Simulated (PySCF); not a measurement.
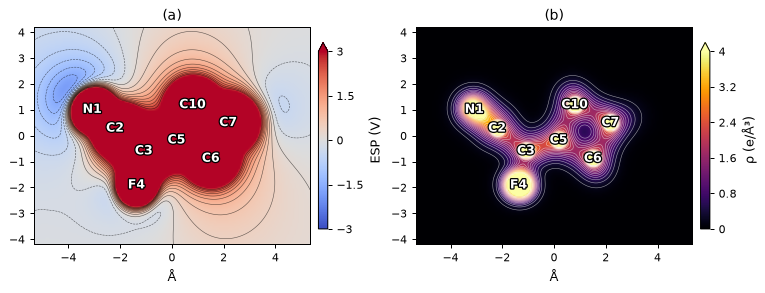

Figure 1: C$_{6}$H$_{4}$F$_{3}$N (SMILES N#CC(F)=C1CC(F)(F)C1). (a) electrostatic potential; (b) electron density on the plane of atoms F4, C3 and C5.

Geometry: GFN2-xTB.

Level of theory: PySCF, PBE0/pcSseg-1, SCF density, gas phase, non-relativistic.

```csv
atom,x (Å),y (Å),z (Å)
N,3.3600,-1.2831,-0.9791
C,2.6297,-0.6771,-0.3385
C,1.7079,0.0637,0.4416
F,2.2347,0.7629,1.4685
C,0.3995,0.0896,0.1997
C,-0.7604,0.7800,0.8604
C,-1.6726,0.1258,-0.1891
F,-2.3375,0.9895,-0.9905
F,-2.6123,-0.7105,0.3090
C,-0.4633,-0.5667,-0.8400
H,-0.7412,1.8683,0.8156
H,-0.9661,0.4683,1.8839
H,-0.5032,-1.6542,-0.7965
H,-0.2759,-0.2568,-1.8671
```

Q: Read the bonding off the picture.

A: The plane passes through N, C and F nuclei. C–N (1.14 Å): ρ at the midpoint is about 3.6 e/Å³. C–C (1.33 Å): ρ at the midpoint is about 2.3 e/Å³. C–F (1.35 Å): the density is about 2.3 e/Å³ at the midpoint, with its minimum of 1.8 e/Å³ about 0.5 Å from C. C–C (1.42 Å): ρ at the midpoint is about 2 e/Å³. C–C (1.50 Å): ρ is about 1.7 e/Å³ halfway. Outside the dense part of the molecule the potential is most negative (−1.8 V) near N1.

Cost: the PBE0/pcSseg-1 NMR shielding run behind this (14 atoms in its input) took 38 s of wall time on one thread of Intel Xeon Platinum 8488C, with a peak memory of 0.92 GiB. The host was shared with other jobs, which can slow a run.
